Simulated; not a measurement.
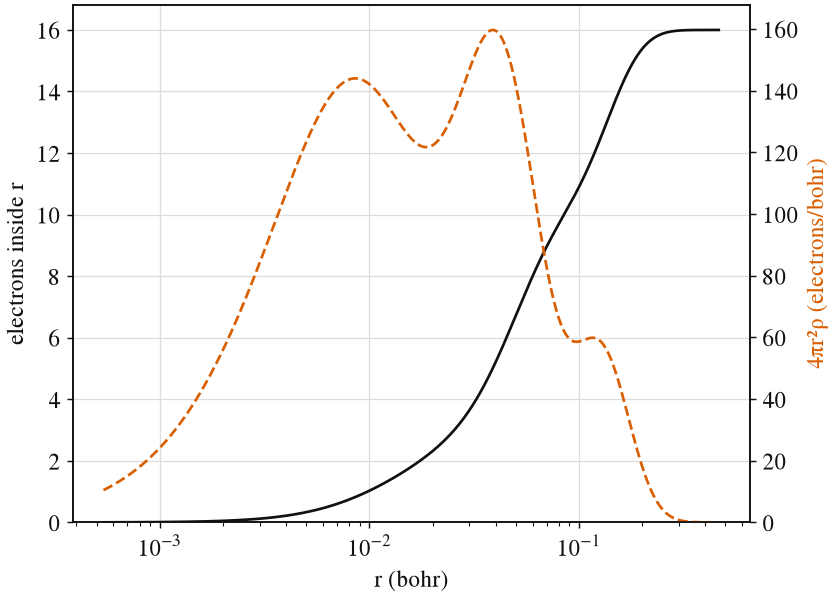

The Np⁷⁷⁺ ion in the configuration [Ne] 3s2 3p4 (3p1/2: 2, 3p3/2: 2). Level of theory: Dirac Kohn-Sham, BLYP, spin-unpolarised, spherical densities, finite nucleus. Computed with the in-house radial solver.

The plot shows the number of electrons inside radius r (solid) and the radial density 4πr²ρ (dashed).

Describe it and give its main numbers.

Answer. The count levels off at 16 electrons. Half of them lie within 0.0601 bohr, 90 % within 0.165 bohr and 99 % within 0.243 bohr. The radial density has minima at 0.0186 and 0.0976 bohr, where the count stands at 2.1 and 10.8; these part the shells that the density resolves.

The run behind this took 0.06 s of wall time on one thread (processor not recorded).
